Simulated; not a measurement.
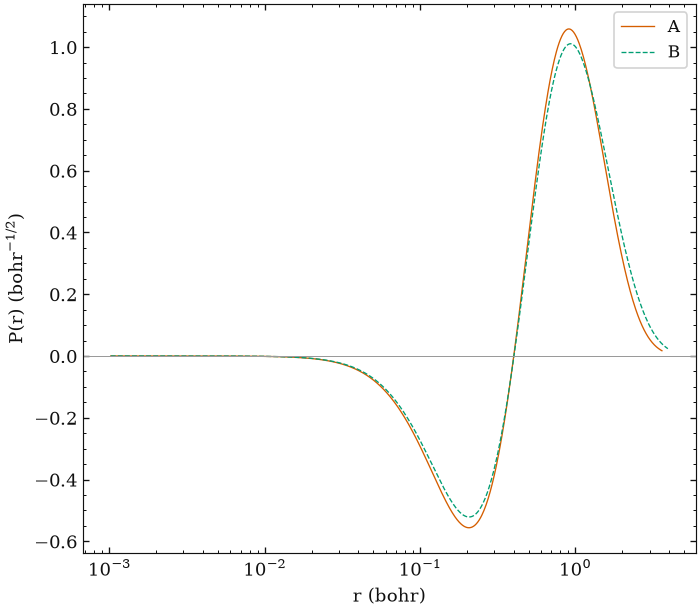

Two charge states of indium were computed: In³⁺ in [Kr] 4d10; In⁵⁺ in [Kr] 4d8 (both spins equally filled). Level of theory: scalar-relativistic Kohn-Sham, r2SCAN, spin-polarised, spherical densities, finite nucleus. Computed with the in-house radial solver.

The plot shows P(r) = r R(r) of the 4d up orbital in both runs (large components where relativistic).

> Which curve belongs to which run?

A is In⁵⁺ in [Kr] 4d8 (both spins equally filled) (⟨r⟩ = 1.07 bohr, eigenvalue −83.9 eV); B is In³⁺ in [Kr] 4d10 (⟨r⟩ = 1.15 bohr, eigenvalue −48.3 eV). Fewer electrons screen less, so the orbital shrinks.

Cost: of two timed runs behind this, the shorter took 0.12 s of wall time and the longer 0.13 s, on one thread (processor not recorded).
